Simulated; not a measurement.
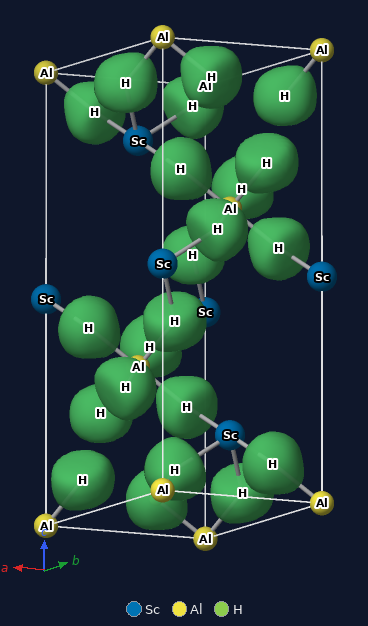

*ScAlH6. Isosurface of the ELF at 0.8 (green), seen at an oblique angle. Core shells and regions of very low density are left out. Sticks mark near contacts.*

Space group R-3; a cell that goes back to a database of computed crystals (as listed there, or changed since), not necessarily the ambient phase; started from the MgTiF6-148 prototype, which need not be the ambient phase.

Theory: DFT, r2SCAN+rVV10, plane waves, PAW.

In a PAW calculation such maps are meaningful between the atoms, not at the nuclei.

**Where are the electrons localised?**

The surface consists of 18 regions around hydrogen nuclei, counted in one cell of 24 atoms. Any copies at cell faces, edges or corners count once.

Values along some short contacts:
Al–H (1.71 Å): the ELF climbs to about 1 towards the hydrogen. Sc–H (1.95 Å): the ELF climbs to about 1 towards the hydrogen.

Timing: the r2SCAN+rVV10 relaxation behind this (8 atoms in its input) took 30 s of wall time on 4 threads of Arm Neoverse V1, with a peak memory of 0.87 GiB. The host was shared, so the time is rough. The program was a development build.
